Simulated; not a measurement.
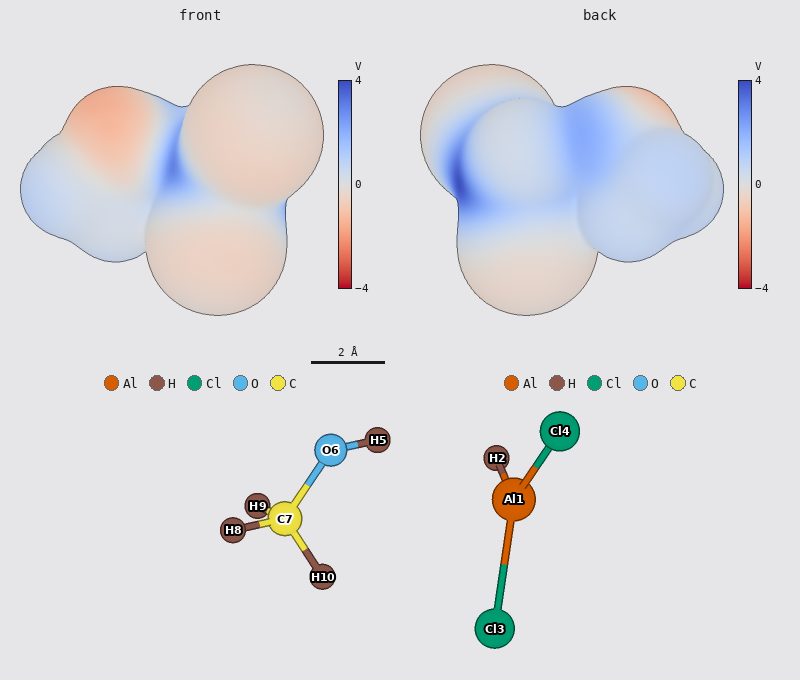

Figure 1: AlCl₂H···CH₄O. The molecular electrostatic potential painted on the density surface at 0.002 e/bohr³, seen from the front and from behind; red is negative and blue positive. The bare structure is drawn below in the same view.

Not at a stationary point (largest force 0.7 eV/Å).

Theory: RKS PBE0-D4/def2-SVP.

```xyz
10

Al   -2.1333    0.2559   -0.2987
H    -1.6687   -0.8443    0.6718
Cl   -1.5870    0.1543   -2.3256
Cl   -3.3553    1.8390    0.3230
H     0.1485   -0.4300    1.1612
O     0.7664    0.2842    0.9455
C     1.7434   -0.2247    0.0644
H     2.4222    0.6021   -0.1886
H     2.3514   -1.0262    0.5278
H     1.3124   -0.6104   -0.8809
```

Q: Which sites attract a positive test charge, and which a negative one?

A: A positive charge is drawn to the negative regions and a negative charge to the positive ones. The most negative region (about −1.4 V) lies over O6, the most positive (about +3.6 V) over Al1. O6 is a likely acceptor of a hydrogen bond.

The PBE0-D4/def2-SVP relaxation behind this (10 atoms in its input) took 41 s of wall time on 2 threads of AMD EPYC 7B13 (Zen 3), with a peak memory of 0.27 GiB. The host was shared with other jobs. The program was a development build.
